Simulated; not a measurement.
# Sc2GaAs3: a trial structure relaxed

Aim: relax a trial structure of Sc2GaAs3 and see where it ends.

Program: an electronic-structure code. Level of theory: DFT PBE, scalar-relativistic, plane waves, PAW. These are calculated values, not measurements.

1 further run of the same task is left out (it didn't finish).

## (1) The system as given

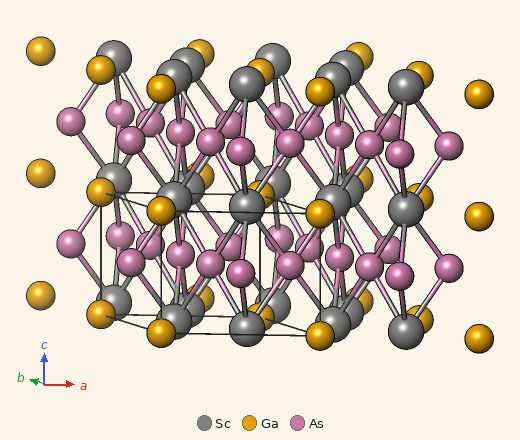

The starting structure, seen slightly off an axis (scandium grey, gallium amber, arsenic pink). 2×2×2 cells are drawn. Atoms on the faces are drawn again on the opposite ones.

Structure file:

```cif
data_structure
_symmetry_space_group_name_H-M 'P 1'
_symmetry_Int_Tables_number 1
_cell_length_a 5.8233
_cell_length_b 5.8233
_cell_length_c 4.4685
_cell_angle_alpha 90.000
_cell_angle_beta 90.000
_cell_angle_gamma 120.000
_cell_volume 131.23
loop_
_atom_site_label
_atom_site_type_symbol
_atom_site_fract_x
_atom_site_fract_y
_atom_site_fract_z
_atom_site_occupancy
Sc1 Sc 0.33333 0.66667 0.00000 1
Sc2 Sc 0.66667 0.33333 0.00000 1
Ga1 Ga 0.00000 0.00000 0.00000 1
As1 As 0.50000 0.00000 0.50000 1
As2 As 0.50000 0.50000 0.50000 1
As3 As 0.00000 0.50000 0.50000 1
```

The cell is invented: species swapped into a database cell of LaAl3Pd2 (P6/mmm, No. 191), with Ga on the La sites, As on the Al sites and Sc on the Pd sites. Its size is a rough estimate.

## (2) Probe: one point on a coarse mesh

File input.yaml:

```yaml
crystal:
  lattice:
    - [5.82330598, 0.0, 0.0]
    - [-2.91165299, 5.04313092, 0.0]
    - [0.0, 0.0, 4.46850541]
  atoms:
    - { symbol: Sc, position: [0.33333333, 0.66666667, 0.0] }
    - { symbol: Sc, position: [0.66666667, 0.33333333, 0.0] }
    - { symbol: Ga, position: [0.0, 0.0, 0.0] }
    - { symbol: As, position: [0.5, 0.0, 0.5] }
    - { symbol: As, position: [0.5, 0.5, 0.5] }
    - { symbol: As, position: [0.0, 0.5, 0.5] }
basis:
  ecutwfc: 420
kpoints:
  mp_grid: { grid: [3, 3, 4] }
hamiltonian:
  xc: pbe
scf:
  occupations: { method: gaussian, width: 0.1 }
  lower_state_search: "off"
output:
  forces: true
  stress: true
  eigenvalues: true
```

Launch:

```
dft run input.yaml --threads 1 --pin off --max-ram 2560MiB --backend cpu --events-out ev --progress --plain --runs-dir out
```

The program printed, cut to the lines that bear on the results:

```text
[...]
SCF converged after 8 iterations
Free energy (F): -22626.205924 eV
[...]
E sigma→0 (E₀):  -22626.202848 eV
Entropy (-TS):   -0.006154 eV (-1.026 meV/atom)
Fermi energy:    10.133799 eV
[...]
--- Forces (eV/Å), atoms counted from 1 ---
  atom   1  Sc    -0.00000000    -0.00000000    -0.00000000
  atom   2  Sc     0.00000000     0.00000000     0.00000000
  atom   3  Ga    -0.00000000     0.00000000     0.00000000
  atom   4  As     0.00000000     0.00000000    -0.00000000
  atom   5  As     0.00000000     0.00000000    -0.00000000
  atom   6  As     0.00000000     0.00000000     0.00000000
[...]
--- Stress (GPa, compression-positive) ---
       -0.243207       0.000000       0.000000
        0.000000      -0.243207       0.000000
        0.000000       0.000000      -7.572544
  P = ⅓ Tr σ = -2.6863 GPa (-26.863 kbar)
--- Band table (eV; the first three rows and the last of 9) ---
[...]
```

It took 6.4 s on 1 thread of Intel Xeon at 2.50GHz (Skylake/Cascade Lake), shared host; peak memory 0.44 GiB.

The probe gives pressure -2.7 GPa, largest force 0.00 eV/Å, gap on this mesh none (metal). The relaxation goes to the converged mesh at once.

## (3) Spin check on a coarse mesh

Edit input.yaml of step 2 so:

```diff
@@ -6,4 +6,4 @@
   atoms:
-    - { symbol: Sc, position: [0.33333333, 0.66666667, 0.0] }
-    - { symbol: Sc, position: [0.66666667, 0.33333333, 0.0] }
+    - { symbol: Sc, position: [0.33333333, 0.66666667, 0.0], spin: 1.0 }
+    - { symbol: Sc, position: [0.66666667, 0.33333333, 0.0], spin: 1.0 }
     - { symbol: Ga, position: [0.0, 0.0, 0.0] }
@@ -25 +25,4 @@
   eigenvalues: true
+  populations: true
+magnetization:
+  spin_polarized: true
```

Launch:

```
dft run input.yaml --threads 1 --pin off --max-ram 2560MiB --backend cpu --events-out ev --progress --plain --runs-dir out
```

The program printed, cut to the lines that bear on the results:

```text
[...]
SCF converged after 16 iterations
Magnetization: 0.0000 μB (40.0000 up, 40.0000 down)
Absolute magnetization: 0.0000 μB (∫|ρ↑−ρ↓|, with the PAW one-centre terms)
Spin contamination: 0.0000 ħ² per cell (⟨S²⟩ above its minimum at these occupations)
[...]
        0.000000       0.000000      -7.572548
  P = ⅓ Tr σ = -2.6864 GPa (-26.864 kbar)
--- Band table (eV; the first three rows and the last of 18) ---
[...]
--- Löwdin populations: 6 sites ---
  site symbol       q [e]    m [muB]
     0     Sc     10.4160     0.0000
     1     Sc     10.4160     0.0000
     2     Ga     13.3197    -0.0000
     3     As     15.2129    -0.0000
     4     As     15.2129    -0.0000
     5     As     15.2129    -0.0000
  spilling = 0.002619 (of n_electrons = 80.000000)
```

It took 26 s on 1 thread of Intel Xeon at 2.50GHz (Skylake/Cascade Lake), shared host; peak memory 0.51 GiB.

Per atom:

| atom | Löwdin electrons |
| --- | --- |
| Sc1 | 10.42 |
| Sc2 | 10.42 |
| Ga3 | 13.32 |
| As4 | 15.21 |
| As5 | 15.21 |
| As6 | 15.21 |

The Löwdin counts miss 0.21 of the 80 electrons, which the atomic orbitals do not span, so they are no charges.

The same cell is solved with trial moments on Sc. The largest site moment that stays is 0.00 μB and the cell's total 0.00 μB. The workflow keeps spin only above 0.25 μB on a site, so the next run goes without spin.

(Continued in part 2 of 3.)
